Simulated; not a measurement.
Run report: SiH4ClO2F, geometry relaxation

The run: geometry relaxation of SiH4ClO2F. Method and program: RKS B3LYP-D4/def2-SVP.

The input holds or restrains some coordinates. It belongs to a series of runs on one base structure; here: pulled along the bonds that form and break, towards end A. Figures and captions count atoms from 1; the log counts them from 0 in places.

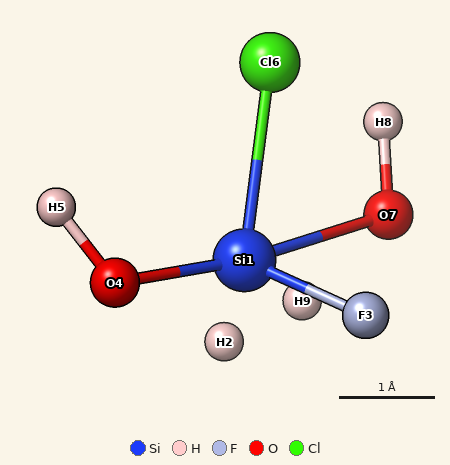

Figure 1. The input geometry (ball-and-stick view, seen at a tilt; atoms are numbered from 1 in the order of the input).

### Key numbers

- outcome: converged under the restraints of the input
- total energy: −27269.8322 eV
- mean-field energy: −27269.5228 eV
- largest force (length of the vector) at the end, held atoms and coordinates included: 0.933 eV/Å
- hardware: 2 threads of AMD EPYC (Zen 3), 32 GiB of memory available, shared host
- wall time: 23 s (CPU time 45 s)
- peak memory: 0.23 GiB

### Input file
```yaml
crystal:
  periodic: [false, false, false]
  atoms:
    - { symbol: Si, position_ang: [0.0, 0.0, 0.0] }
    - { symbol: H, position_ang: [0.0, 0.0, 1.81] }
    - { symbol: F, position_ang: [1.4994, 0.0, -0.5295] }
    - { symbol: O, position_ang: [-0.7913, 1.3709, -0.5594] }
    - { symbol: H, position_ang: [-1.7491, 1.1401, -0.7818] }
    - { symbol: Cl, position_ang: [-1.0032, -1.7381, -0.7093] }
    - { symbol: O, position_ang: [0.7368, -1.7285, 0.6243] }
    - { symbol: H, position_ang: [0.102, -2.4744, 0.3777] }
    - { symbol: H, position_ang: [0.3766, -0.8836, 1.7351] }
basis:
  gaussian: { orbitals: def2-SVP }
hamiltonian:
  xc: b3lyp
  dispersion: d4
relax:
  f_tol: 0.15
  max_steps: 25
  restrain:
    - { distance: [0, 6], at: 2.88, k: 30.0 }
    - { distance: [8, 1], at: 1.86, k: 30.0 }
    - { distance: [0, 1], at: 1.46, k: 30.0 }
    - { distance: [8, 6], at: 1.01, k: 30.0 }
```

Run as:
```bash
dft run input.yaml --threads 2 --pin off --max-ram 3072MiB --backend cpu --events-out ev --progress --plain --runs-dir out
```

### Output
```
The last accepted step is kept in [file] (removed where the run ends without a failure and the disk answers)
Engine: dft, x86_64-unknown-linux-gnu
Functional definition: B3LYP
  parameter a0 = 0.2
  parameter ax = 0.72
  parameter ac = 0.81
  exchange = (1 - a0 - ax)*slater_x + ax*b88_x + a0*exact_x
  correlation = (1 - ac)*vwn_rpa_c + ac*lyp_c
989 factors; integrals over basis functions are off by at most 3.5e-4 eV
mean field evaluation 1: about -27253.5714 eV, gradient 7.8e1 eV
mean field evaluation 2: about -27179.3088 eV, gradient 1.9e2 eV
mean field evaluation 4: about -27264.1458 eV, gradient 1.5e1 eV
mean field evaluation 8: about -27264.5559 eV, gradient 5.0e-1 eV
mean field evaluation 16: about -27264.5696 eV, gradient 1.4e-4 eV
mean field -27264.56962808 eV, -1001.9544532430 hartree, gradient 1.9e-5 eV, S^2 0.000000; 0 other end points of the search recorded, 0 dependent functions left out
the calculation of the forces begins
reference -27264.56984700 eV, -1001.9544612880 hartree; 30, 30 occupied and 68, 68 virtual orbitals, 989 factors
relax step   1: F+E_penalty+E_count = -27264.91527138 eV  Δ(F+E_penalty+E_count) = +0.000e0 eV  max|allowed force component| = 5.958e0 eV/Å  E_restraint = 28.83653079 eV  max|allowed force component, restraints' pulls added| = 3.412e1 eV/Å  Δτ_max = 0.0000 Å  (29 SCF iters, accepted)
  distance Si 0 - O 6 = 1.9800 Å
  distance H 8 - H 1 = 0.9634 Å
  distance Si 0 - H 1 = 1.8100 Å
  distance H 8 - O 6 = 1.4413 Å
these checks for a lower state are left out or cut short: starts, cluster_reference, orbital_swaps, neighbouring_geometries, increment
989 factors; integrals over basis functions are off by at most 3.6e-4 eV
mean field -27266.20546799 eV, -1002.0145692508 hartree, gradient 9.1e-6 eV, S^2 0.000000; 0 other end points of the search recorded, 0 dependent functions left out
[... from here on the field's lines of each further geometry are left out, up to the last ...]
relax step   2: F+E_penalty+E_count = -27266.53355150 eV  Δ(F+E_penalty+E_count) = -1.618e0 eV  max|allowed force component| = 4.619e0 eV/Å  E_restraint = 13.86801647 eV  max|allowed force component, restraints' pulls added| = 2.377e1 eV/Å  Δτ_max = 0.1950 Å  (35 SCF iters, accepted)
relax step   3: F+E_penalty+E_count = -27267.82418720 eV  Δ(F+E_penalty+E_count) = -1.291e0 eV  max|allowed force component| = 4.365e0 eV/Å  E_restraint = 4.67884099 eV  max|allowed force component, restraints' pulls added| = 1.228e1 eV/Å  Δτ_max = 0.1948 Å  (31 SCF iters, accepted)
relax step   4: F+E_penalty+E_count = -27268.64549373 eV  Δ(F+E_penalty+E_count) = -8.213e-1 eV  max|allowed force component| = 4.195e0 eV/Å  E_restraint = 0.75110247 eV  max|allowed force component, restraints' pulls added| = 6.281e0 eV/Å  Δτ_max = 0.1955 Å  (28 SCF iters, accepted)
relax step   5: F+E_penalty+E_count = -27269.39176838 eV  Δ(F+E_penalty+E_count) = -7.463e-1 eV  max|allowed force component| = 1.700e0 eV/Å  E_restraint = 0.02436353 eV  max|allowed force component, restraints' pulls added| = 1.351e0 eV/Å  Δτ_max = 0.1975 Å  (28 SCF iters, accepted)
relax step   6: F+E_penalty+E_count = -27269.61381618 eV  Δ(F+E_penalty+E_count) = -2.220e-1 eV  max|allowed force component| = 1.112e0 eV/Å  E_restraint = 0.01808382 eV  max|allowed force component, restraints' pulls added| = 1.007e0 eV/Å  Δτ_max = 0.2000 Å  (29 SCF iters, accepted)
relax step   7: F+E_penalty+E_count = -27269.73649310 eV  Δ(F+E_penalty+E_count) = -1.227e-1 eV  max|allowed force component| = 7.202e-1 eV/Å  E_restraint = 0.01054656 eV  max|allowed force component, restraints' pulls added| = 6.460e-1 eV/Å  Δτ_max = 0.1998 Å  (28 SCF iters, accepted)
relax step   8: F+E_penalty+E_count = -27269.77697751 eV  Δ(F+E_penalty+E_count) = -4.048e-2 eV  max|allowed force component| = 5.797e-1 eV/Å  E_restraint = 0.01168832 eV  max|allowed force component, restraints' pulls added| = 3.225e-1 eV/Å  Δτ_max = 0.2000 Å  (28 SCF iters, accepted)
relax step   9: F+E_penalty+E_count = -27269.81373476 eV  Δ(F+E_penalty+E_count) = -3.676e-2 eV  max|allowed force component| = 5.941e-1 eV/Å  E_restraint = 0.01121392 eV  max|allowed force component, restraints' pulls added| = 2.788e-1 eV/Å  Δτ_max = 0.2000 Å  (30 SCF iters, accepted)
relax step  10: F+E_penalty+E_count = -27269.82719260 eV  Δ(F+E_penalty+E_count) = -1.346e-2 eV  max|allowed force component| = 5.906e-1 eV/Å  E_restraint = 0.01144886 eV  max|allowed force component, restraints' pulls added| = 4.291e-1 eV/Å  Δτ_max = 0.1520 Å  (27 SCF iters, accepted)
the calculation of the forces begins
reference -27269.52277428 eV, -1002.1364780083 hartree; 30, 30 occupied and 68, 68 virtual orbitals, 989 factors
relax step  11: F+E_penalty+E_count = -27269.83199905 eV  Δ(F+E_penalty+E_count) = -4.806e-3 eV  max|allowed force component| = 5.788e-1 eV/Å  E_restraint = 0.01158482 eV  max|allowed force component, restraints' pulls added| = 5.801e-2 eV/Å  Δτ_max = 0.0263 Å  (25 SCF iters, accepted)
  distance Si 0 - O 6 = 2.8821 Å
  distance H 8 - H 1 = 1.8693 Å
  distance Si 0 - H 1 = 1.4628 Å
  distance H 8 - O 6 = 0.9841 Å
989 factors; integrals over basis functions are off by at most 9.3e-4 eV
mean field evaluation 96: about -27269.5225 eV, gradient 5.0e-2 eV
```

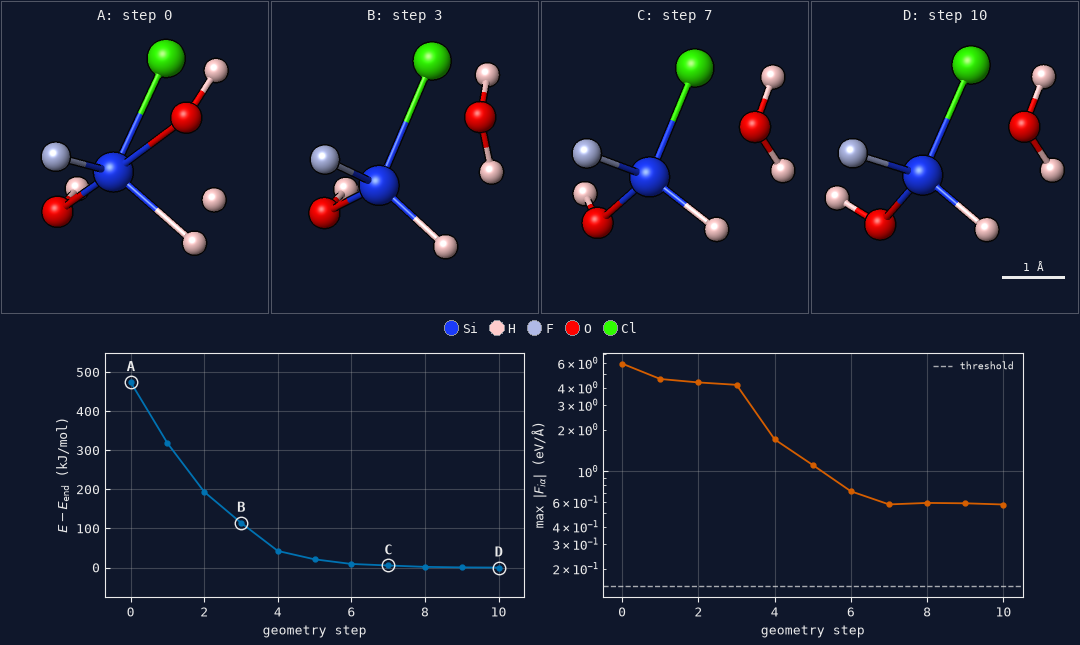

Figure 2. Frames of the restrained relaxation (ball-and-stick view, seen at a tilt) above the curves, on which the letters mark them (the first geometry is step 0 here and step 1 in the log).

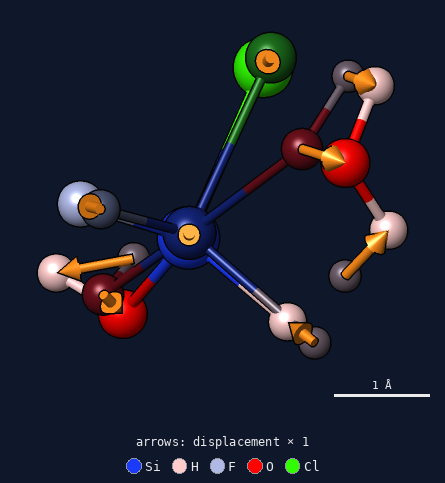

Figure 3. Start (faint) and end (solid) with the displacements as orange arrows, at true length (ball-and-stick view, seen at a tilt). The two geometries are laid on each other by the best rigid fit. Over 10 geometry steps the energy falls by 474.4 kJ/mol. The largest force component goes from 6 to 0.58 eV/Å. The largest move after the best rigid fit is that of H5, 0.83 Å. Largest moves by element: H 0.83 Å, O 0.77 Å, F 0.52 Å, Cl 0.40 Å, Si 0.31 Å. Among the contacts that change: Si1–O7 1.980 → 2.882 Å, O7–H9 1.441 → 0.984 Å, Si1–H2 1.810 → 1.463 Å, Si1–Cl6 2.128 → 2.077 Å. New bonds form: O7–H9 (1.44 → 0.98 Å). Bonds break: Si1–O7 (1.98 → 2.88 Å). Among the angles that change: Si1–O4–H5 109.5° → 119.2°, H2–Si1–F3 109.5° → 113.4°, H2–Si1–O4 109.5° → 106.0°. (Atoms are counted from 1 in the order of the input.)

```
mean field -27269.52255237 eV, -1002.1364698533 hartree, gradient 6.3e-5 eV, S^2 0.000000; 1 other end points of the search recorded, 0 dependent functions left out
the calculation of the forces begins
reference -27269.52277428 eV, -1002.1364780083 hartree; 30, 30 occupied and 68, 68 virtual orbitals, 989 factors
Total energy: -27269.83222096 eV, -1002.1478499640 hartree
Atom 0 at    -0.272689     0.133706    -0.042675 Å, force     0.019016     0.031569    -0.120464 eV/Å
Atom 1 at    -0.125980     0.044278     1.409999 Å, force    -0.108902     0.244605     0.017403 eV/Å
Atom 2 at     1.134596     0.226023    -0.824835 Å, force    -0.037199    -0.017484     0.000192 eV/Å
Atom 3 at    -1.136170     1.501165    -0.327348 Å, force    -0.022999     0.046282     0.006288 eV/Å
Atom 4 at    -1.371993     1.727810    -1.235245 Å, force     0.000488     0.002704    -0.001407 eV/Å
Atom 5 at    -1.314087    -1.490007    -0.811962 Å, force     0.020265    -0.003140     0.003589 eV/Å
Atom 6 at     1.137157    -2.061754     1.181536 Å, force    -0.454863     0.280590     0.546304 eV/Å
Atom 7 at     0.584579    -2.745156     0.775099 Å, force     0.005348    -0.009719    -0.000270 eV/Å
Atom 8 at     0.535787    -1.649665     1.842532 Å, force     0.578846    -0.575409    -0.451635 eV/Å
Dipole moment:    -0.418509     0.009106     0.034389 e Å
```

### Trajectory as extended XYZ (Å, eV, eV/Å), 11 frames, from step=1 to step=11
```
9
Properties=species:S:1:pos:R:3:forces:R:3 step=1 energy=-27264.91527
Si    0.0000    0.0000    0.0000    0.4692  -3.2342   0.4496
H     0.0000    0.0000    1.8100   -0.3620   1.1574  -0.7182
F     1.4994    0.0000   -0.5295    0.8055   2.3821  -0.9729
O    -0.7913    1.3709   -0.5594   -1.1559  -1.5234   0.3462
H    -1.7491    1.1401   -0.7818    1.6221   0.5300   0.3515
Cl   -1.0032   -1.7381   -0.7093   -5.9584   1.5571  -4.5244
O     0.7368   -1.7285    0.6243    2.0452   0.0339   5.1743
H     0.1020   -2.4744    0.3777    1.9719   0.9589   1.6151
H     0.3766   -0.8836    1.7351    0.5624  -1.8618  -1.7210
9
Properties=species:S:1:pos:R:3:forces:R:3 step=2 energy=-27266.53355
Si   -0.0262    0.0712    0.0255    1.0919  -2.8412   1.2977
H    -0.0565    0.1359    1.7422   -0.1720   0.5035  -1.8751
F     1.4879    0.0228   -0.5301   -0.1998   1.5650  -0.4174
O    -0.8052    1.3828   -0.5636   -1.2343  -0.4282  -0.2395
H    -1.7432    1.1430   -0.7806    0.9581   0.5341   0.1118
Cl   -1.0411   -1.7151   -0.7363   -3.1877   1.8026  -2.3968
O     0.7942   -1.8252    0.7467    0.7781   1.8168   4.6195
H     0.1147   -2.4749    0.3919    1.1357   0.7109   1.7447
H     0.4467   -1.0540    1.6714    0.8299  -3.6637  -2.8449
9
Properties=species:S:1:pos:R:3:forces:R:3 step=3 energy=-27267.82419
Si   -0.0630    0.1738    0.0464    2.7633  -4.3645   1.5294
H    -0.0974    0.2334    1.6581   -0.1259   0.3018  -1.7687
F     1.4708    0.0359   -0.5293   -1.1993   1.2808   0.1285
O    -0.8230    1.3997   -0.5773   -1.6962   1.6015  -1.0930
H    -1.7404    1.1487   -0.7821    0.0602   0.4984  -0.2145
Cl   -1.0562   -1.6900   -0.7472   -1.8015   2.0139  -1.2393
O     0.8480   -1.9164    0.8652    0.0015   1.0078   2.9617
H     0.1219   -2.4680    0.4136    1.3277   1.1184   1.8909
H     0.5104   -1.2307    1.6197    0.6701  -3.4581  -2.1950
9
Properties=species:S:1:pos:R:3:forces:R:3 step=4 energy=-27268.64549
Si   -0.0810    0.2432    0.0567    2.5774  -4.1952   0.1109
H    -0.1179    0.2901    1.5613   -0.0073   0.0738  -0.6079
F     1.4512    0.0625   -0.5263   -1.4458   1.0157   0.4363
O    -0.8583    1.4401   -0.6035   -1.0130   1.7168  -0.8980
H    -1.7589    1.1675   -0.7962   -0.5606   0.3351  -0.4047
Cl   -1.0779   -1.6383   -0.7585   -0.7773   2.0102  -0.3205
O     0.9125   -2.0567    0.9851   -0.3184  -0.3761   0.4073
H     0.1456   -2.4466    0.4488    1.5208   0.7659   1.5954
H     0.5560   -1.3753    1.5998    0.0242  -1.3461  -0.3187
9
Properties=species:S:1:pos:R:3:forces:R:3 step=5 energy=-27269.39177
Si   -0.0814    0.2199   -0.0128    0.9450  -1.7000  -0.3607
H    -0.0938    0.2362    1.4574    0.0068  -0.0137   0.0026
F     1.4564    0.1754   -0.5531   -1.0667   0.2850   0.1679
O    -0.9002    1.4763   -0.6111   -0.2934   0.5626  -0.3209
H    -1.7957    1.2081   -0.8471   -0.2424   0.2846  -0.2594
Cl   -1.1693   -1.5191   -0.7785    0.1911   1.1540   0.1123
O     0.9665   -2.1893    1.1211   -1.0820   0.0595  -0.5004
H     0.2117   -2.4228    0.4961    1.3508   0.1767   1.3071
H     0.5770   -1.4983    1.6951    0.1909  -0.8087  -0.1485
9
Properties=species:S:1:pos:R:3:forces:R:3 step=6 energy=-27269.61382
Si   -0.0638    0.2297   -0.0555    0.1689  -0.8450  -0.2463
H    -0.1202    0.0883    1.4215    0.3178   0.4672  -0.3076
F     1.4190    0.2578   -0.7315   -0.8561   0.1356   0.5429
O    -0.9217    1.5203   -0.5760   -0.1009   0.2901  -0.0772
H    -1.8044    1.3204   -0.9203    0.1764   0.1190  -0.0131
Cl   -1.1504   -1.4327   -0.7732   -0.0438   0.2276  -0.2240
O     1.0145   -2.1447    1.1574   -1.1123   0.0379   0.1288
H     0.2787   -2.5358    0.6160    0.9258   0.3359   0.7002
H     0.5197   -1.6169    1.8286    0.5242  -0.7684  -0.5037
9
Properties=species:S:1:pos:R:3:forces:R:3 step=7 energy=-27269.73649
Si   -0.1734    0.1570   -0.0576    0.5641   0.6394   0.0988
H    -0.0805    0.0793    1.4085   -0.1317   0.1904  -0.0878
F     1.2983    0.2531   -0.7122   -0.1410  -0.2805   0.0346
O    -0.9165    1.5588   -0.5009   -0.6460  -0.2769  -0.2022
H    -1.7112    1.4414   -1.0491    0.2951   0.2192   0.1582
Cl   -1.2613   -1.4311   -0.8121   -0.0895  -0.0989  -0.1400
O     1.0818   -2.1160    1.1918   -0.7202   0.2938   0.4854
H     0.4336   -2.6132    0.6649    0.2006  -0.0462   0.1113
H     0.5004   -1.6428    1.8336    0.6686  -0.6404  -0.4582
9
Properties=species:S:1:pos:R:3:forces:R:3 step=8 energy=-27269.77698
Si   -0.2048    0.1718   -0.0452   -0.4017  -0.0155  -0.4444
H    -0.1274    0.0378    1.4091   -0.0925   0.3415   0.0423
F     1.2433    0.1584   -0.7307    0.2104   0.0604  -0.0587
O    -0.9618    1.5726   -0.4620   -0.0889   0.0234   0.1554
H    -1.6685    1.5634   -1.1220    0.1982  -0.0571   0.0751
Cl   -1.3354   -1.3692   -0.8848    0.1019  -0.0023   0.1376
O     1.1310   -2.0661    1.1930   -0.5614   0.1913   0.4994
H     0.5692   -2.7266    0.7585    0.0543   0.0266   0.0389
H     0.5255   -1.6558    1.8512    0.5797  -0.5684  -0.4455
9
Properties=species:S:1:pos:R:3:forces:R:3 step=9 energy=-27269.81373
Si   -0.2330    0.1560   -0.0520    0.0715  -0.1896   0.1076
H    -0.0924    0.0517    1.4010   -0.1454   0.3097   0.0123
F     1.2117    0.1990   -0.7651   -0.1386   0.0397  -0.1317
O    -1.0829    1.5204   -0.3569   -0.1438   0.2549  -0.2246
H    -1.5113    1.6425   -1.2172    0.1372  -0.0299   0.1760
Cl   -1.3303   -1.4348   -0.8207    0.1069  -0.0287  -0.0303
O     1.1236   -2.0646    1.1902   -0.4161   0.2999   0.5814
H     0.5758   -2.7233    0.7422   -0.0544  -0.0619  -0.0003
H     0.5100   -1.6605    1.8456    0.5827  -0.5941  -0.4904
9
Properties=species:S:1:pos:R:3:forces:R:3 step=10 energy=-27269.82719
Si   -0.2691    0.1391   -0.0381   -0.1099   0.0058  -0.1303
H    -0.1186    0.0390    1.4126   -0.1458   0.2847   0.0361
F     1.1463    0.2284   -0.8014   -0.0092   0.0062  -0.0627
O    -1.1453    1.4973   -0.3381    0.1747  -0.0628   0.4291
H    -1.3768    1.7085   -1.2429   -0.1071   0.0966  -0.3783
Cl   -1.3231   -1.4765   -0.8132    0.0710  -0.0164   0.0123
O     1.1367   -2.0671    1.1736   -0.3880   0.3166   0.5652
H     0.5661   -2.7341    0.7671   -0.0336  -0.0401  -0.0052
H     0.5550   -1.6482    1.8475    0.5478  -0.5906  -0.4662
9
Properties=species:S:1:pos:R:3:forces:R:3 step=11 energy=-27269.83200
Si   -0.2727    0.1337   -0.0427    0.0190   0.0316  -0.1205
H    -0.1260    0.0443    1.4100   -0.1089   0.2446   0.0174
F     1.1346    0.2260   -0.8248   -0.0372  -0.0175   0.0002
O    -1.1362    1.5012   -0.3273   -0.0230   0.0463   0.0063
H    -1.3720    1.7278   -1.2352    0.0005   0.0027  -0.0014
Cl   -1.3141   -1.4900   -0.8120    0.0203  -0.0031   0.0036
O     1.1372   -2.0618    1.1815   -0.4549   0.2806   0.5463
H     0.5846   -2.7452    0.7751    0.0053  -0.0097  -0.0003
H     0.5358   -1.6497    1.8425    0.5788  -0.5754  -0.4516
```
